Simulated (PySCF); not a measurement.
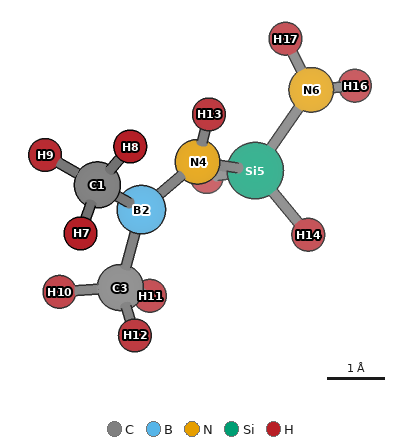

The structure (ball-and-stick view, seen at a tilt; atoms are numbered from 1 in the order of the input). Bond lengths as drawn: B–C 1.59 Å, B–N 1.40 Å, C–H 1.09 Å, H–N 1.01 Å, H–Si 1.46 to 1.47 Å and N–Si 1.73 to 1.74 Å.

**NMR shielding calculation, with input and output: C2H11BN2Si**

C2H11BN2Si, computed with GIAO PBE0/pcSseg-1 NMR shielding, non-relativistic, gas phase (PySCF 2.14.0).

The run did not end well. The geometry comes from this level: GFN2-xTB.

**Input file**
```
{"job": {"kind": "nmr", "xc": "PBE0", "basis": "pcSseg-1", "pop": false, "scf": {"max_cycle": 8}}, "charge": 0, "multiplicity": 1}
C     -1.712130     1.687067     0.456080
B     -0.945524     0.328157     0.142427
C     -1.771509    -1.004040    -0.095489
N      0.451834     0.327008     0.065421
Si     1.587110    -0.949815    -0.259219
N      3.110726    -0.150330    -0.113931
H     -2.632675     1.528355     1.013224
H     -1.107261     2.402121     1.011554
H     -1.995310     2.175188    -0.476636
H     -2.541778    -0.864722    -0.852277
H     -1.152889    -1.844450    -0.398220
H     -2.291444    -1.292975     0.817183
H      0.900716     1.209263     0.269997
H      1.585502    -1.979061     0.781161
H      1.297656    -1.524503    -1.583651
H      3.938920    -0.721291    -0.134088
H      3.271060     0.686058    -0.653447
```

The first line tells a small driver script what to run in PySCF; the rest is the geometry in Å.

Machine: 1 CPU thread, shared host.

Launch command:
```bash
OMP_NUM_THREADS=1 python <driver script> task.json out
```

**Output**
```
final grid: 126632 points
cycle   1  E = -506.2628994874  dE =  3.911e-01  |g| = 6.525e-01  |ddm| = 3.480e+00
cycle   2  E = -506.2179557495  dE =  4.494e-02  |g| = 7.949e-01  |ddm| = 1.194e+00
cycle   3  E = -506.3626228418  dE = -1.447e-01  |g| = 6.966e-02  |ddm| = 7.023e-01
cycle   4  E = -506.3635594504  dE = -9.366e-04  |g| = 2.952e-02  |ddm| = 7.527e-02
cycle   5  E = -506.3637618491  dE = -2.024e-04  |g| = 5.104e-03  |ddm| = 2.287e-02
cycle   6  E = -506.3637665925  dE = -4.743e-06  |g| = 2.436e-03  |ddm| = 5.600e-03
cycle   7  E = -506.3637678121  dE = -1.220e-06  |g| = 2.823e-04  |ddm| = 1.834e-03
cycle   8  E = -506.3637678291  dE = -1.699e-08  |g| = 8.638e-05  |ddm| = 3.436e-04
SCF not converged, last energy = -506.3637678291
```

**What the run reported**

- outcome: not converged
- total energy: −506.363768 hartree
- HOMO: −7.50 eV
- LUMO: 0.81 eV
- dipole moment: 1.99 D
- wall time: 5.5 s
- peak memory: 0.67 GiB

**Diagnosis**

Some settings of this run were drawn to be unusual or wrong. The run did not converge. At least one of its steps failed, so the values that rest on that step are not results.

Hardware: one thread of Intel Xeon 6975P-C. The machine was shared with other jobs.
